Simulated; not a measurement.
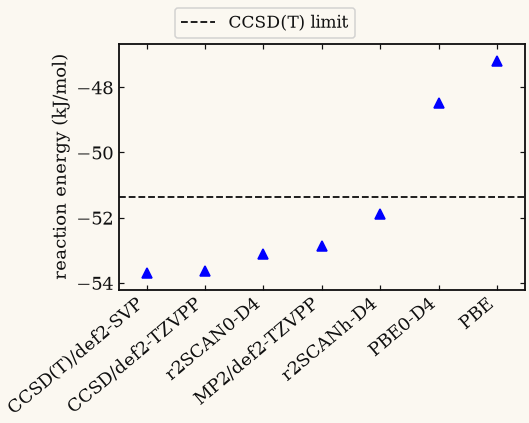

Electronic reaction energy of CH₅ClGaN ([NH2][GaH][CH2]Cl) + NH₃ (N) → GaN₂H₅ ([NH2][GaH][NH2]) + CH₃Cl (CCl) (SMILES in brackets) at several levels (functionals in def2-TZVPP unless a basis is named), isolated molecules at PBE0-D4 triple-zeta geometries, minima by their frequencies, no zero-point or thermal terms. The line is frozen-core CCSD(T) at the basis limit (MP2 extrapolated from triple and quadruple zeta, plus CCSD(T) less MP2 in a smaller set). No dispersion term is added to PBE. The distance of CCSD(T)/def2-SVP, CCSD/def2-TZVPP and MP2/def2-TZVPP to the limit includes basis error.

> What do zero-point energy and temperature add?

Zero-point change −0.1 kJ/mol; at 298.15 K and 1 bar the CCSD(T) limit plus thermal terms gives an enthalpy of reaction of −52.0 and a free energy of −55.6 kJ/mol (harmonic PBE0-D4 modes, ideal gas).

> Give the values.

| level | kJ/mol | less CCSD(T) limit |
| --- | --- | --- |
| CCSD(T)/def2-SVP | −53.7 | −2.3 |
| CCSD/def2-TZVPP | −53.6 | −2.3 |
| r2SCAN0-D4 | −53.1 | −1.8 |
| MP2/def2-TZVPP | −52.9 | −1.5 |
| r2SCANh-D4 | −51.9 | −0.5 |
| PBE0-D4 | −48.5 | 2.9 |
| PBE | −47.2 | 4.2 |
| CCSD(T) limit | −51.4 | 0.0 |

Caveats: no scalar relativity up to krypton; outer-core shells are correlated without core-valence functions, which makes the correlated values less sure; one conformer of each flexible molecule.
